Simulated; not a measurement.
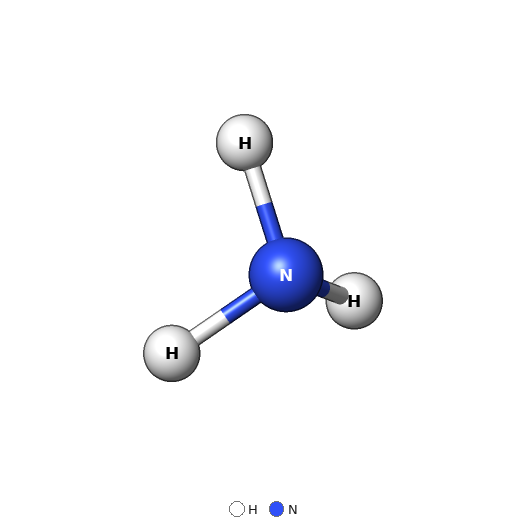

Sticks follow a distance rule. Harmonic vibrations computed with RKS PBE0-D4/def2-TZVP at a stationary point of the same level.

> Minimum or transition state?

A minimum: no imaginary frequency, and the lowest mode lies at 1031 cm⁻¹.

> How many vibrational modes are there, and where do they lie?

6 modes: 1031, 1670, 1670, 3502, 3631, 3631 cm⁻¹.

Time and hardware: the PBE0-D4/def2-TZVP vibrational analysis behind this (4 atoms in its input) took 2.3 s (wall time) on 4 threads of Arm Neoverse V2. The host was shared with other jobs. The program was a development build.
